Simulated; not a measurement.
AlH4NO2···H2O

```yaml
atoms:
  - { symbol: Al, position_ang: [0.0962, -0.3401, 0.2094] }
  - { symbol: N, position_ang: [-0.0527, -0.1306, 2.0646] }
  - { symbol: H, position_ang: [-0.8718, -0.4638, 2.5577] }
  - { symbol: H, position_ang: [0.7723, -0.3144, 2.6236] }
  - { symbol: O, position_ang: [1.6678, -0.4264, -0.4281] }
  - { symbol: H, position_ang: [1.7932, -0.5298, -1.3792] }
  - { symbol: O, position_ang: [-1.2633, -0.6446, -0.7736] }
  - { symbol: H, position_ang: [-2.1411, -0.7916, -0.4034] }
  - { symbol: O, position_ang: [-0.3185, 2.5562, 0.6886] }
  - { symbol: H, position_ang: [-1.2681, 2.7097, 0.5762] }
  - { symbol: H, position_ang: [-0.2501, 2.0533, 1.5378] }
```

Not at a stationary point (largest force 1.6 eV/Å).

All numbers below come from RKS CAM-B3LYP-D4/6-31G* in the program.

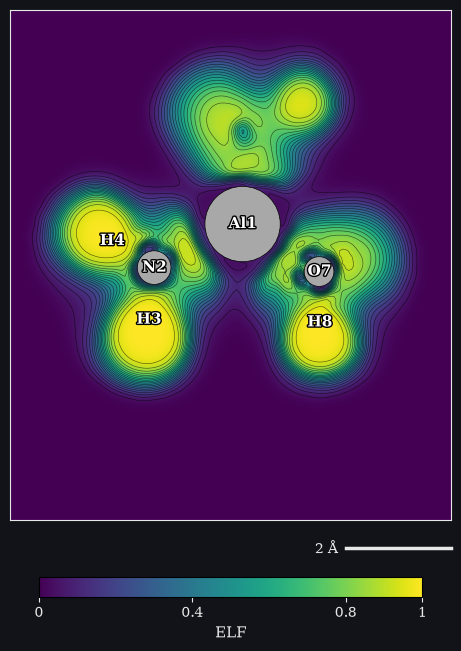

Figure 1. ELF on the plane of atoms Al1, O7 and H8. Grey discs cover the atomic cores.

What does the map show?

Answer. Atoms in the plane: Al, N, H and O. Al–O (1.71 Å): the ELF peaks at about 0.85 in the valence shell of O, 0.6 Å from its nucleus, and is about 0.35 at the midpoint. Al–N (1.87 Å): the ELF peaks at about 0.90 between the atoms; a polar covalent bond. O–H (0.96 Å): the ELF climbs to about 1 towards the hydrogen, as it does in any bond to H: an ordinary covalent bond to hydrogen. N–H (1.01 Å): the ELF climbs to about 1 towards the hydrogen; an ordinary covalent bond to hydrogen. The ELF also peaks beside O7 and O5, away from the bonds: lone-pair regions.

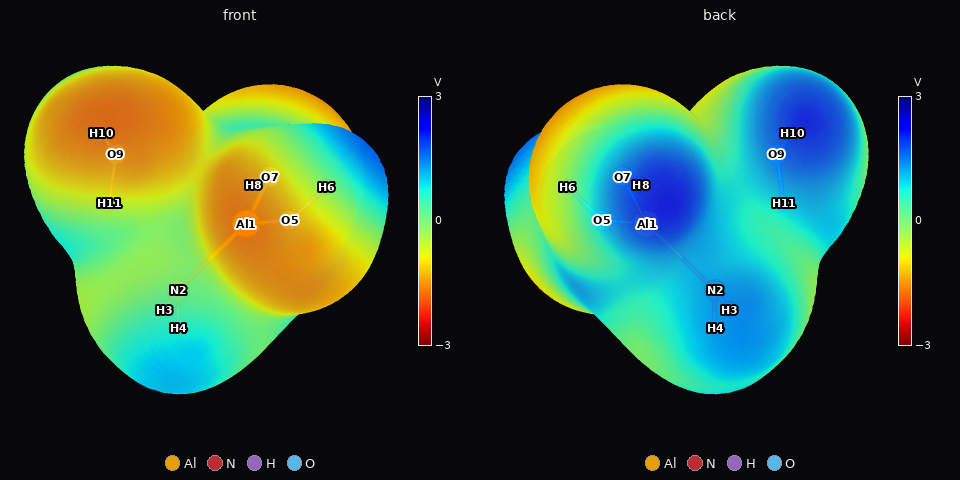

Figure 2. The electrostatic potential painted on the density surface at 0.001 e/bohr³, seen from the front and from behind; the colour scale runs from red (negative) to blue (positive).

Where is the surface potential most negative and most positive?

Answer. The most negative region (about −1.7 V) lies over O9, the most positive (about +2.0 V) over H8 and H10. O9 is a likely acceptor of a hydrogen bond.

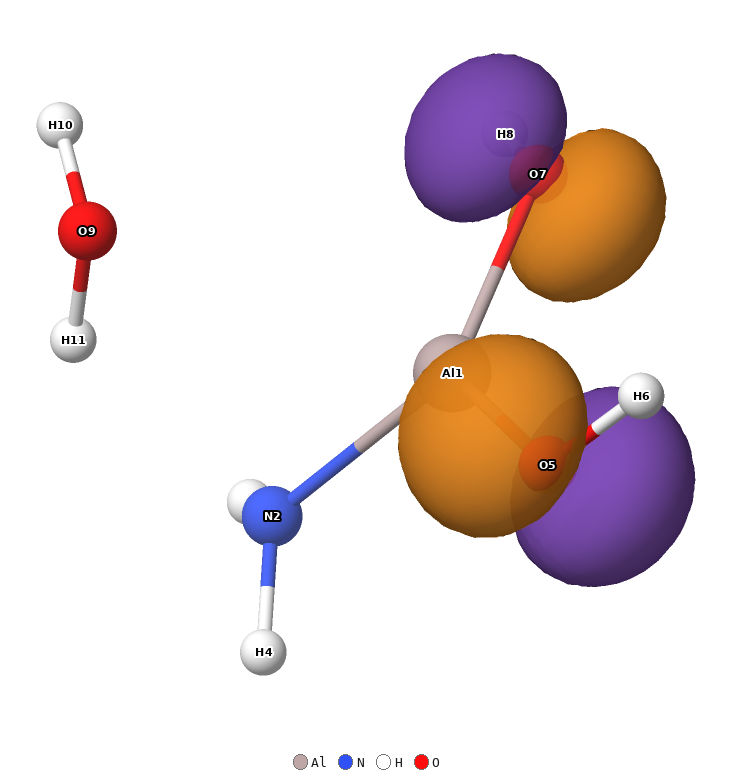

Figure 3. The HOMO−1 at ±0.2 Å⁻³ᐟ² (orange and purple are the two phases), seen at a tilt.

Describe this orbital and give its energy.

Answer. It lies mainly on O5 (about 55 %) and O7 (about 30 %). Its energy is −9.84 eV.

The CAM-B3LYP-D4/6-31G* relaxation behind this (11 atoms in its input) took 20 s of wall time on 4 threads of Arm Neoverse V2, with a peak memory of 0.22 GiB. Launch command: `dft run input.yaml --threads 4 --pin off --max-ram 5120MiB --backend cpu --events-out ev --progress --plain --runs-dir out`. The host was shared, so the time is rough. The program was a development build.
